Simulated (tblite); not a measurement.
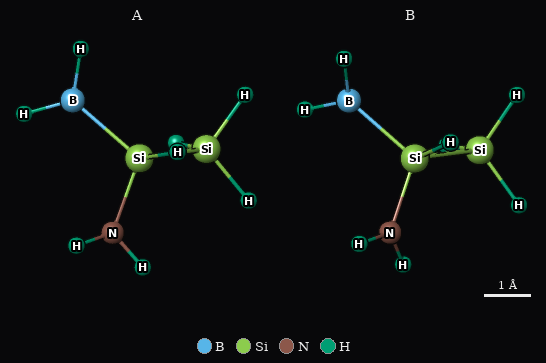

Two geometries of BSi2NH8, drawn at one scale. One is the start of a relaxation, the other its converged end. A ball-and-stick model, seen at a tilt.

Computed with GFN2-xTB geometry optimisation, gas phase (tblite 0.8.0). 

**Which of the two is the end point?**

Structure A is the relaxed one. An H atom moves most after the best rigid fit: 0.52 Å. By element the largest moves are H 0.52 Å, N 0.21 Å, B 0.12 Å, Si 0.12 Å. Among the contacts that change: Si–Si 2.239 → 2.332 Å, N–Si 1.720 → 1.740 Å, B–H 1.190 → 1.170 Å, H–Si 1.486 → 1.467 Å. Bond angles that change, for instance: H–N–H 119.3° → 109.0°, B–Si–H 106.7° → 114.3°, N–Si–Si 110.2° → 103.5°. Groups turn about B–Si by about 30°. After 74 geometry steps the energy has fallen by 0.342 eV.

The GFN2-xTB geometry optimisation behind this (12 atoms in its input) took 0.35 s on one thread of Intel Xeon Platinum 8488C, with a peak memory of 0.18 GiB. The host was shared with other jobs.
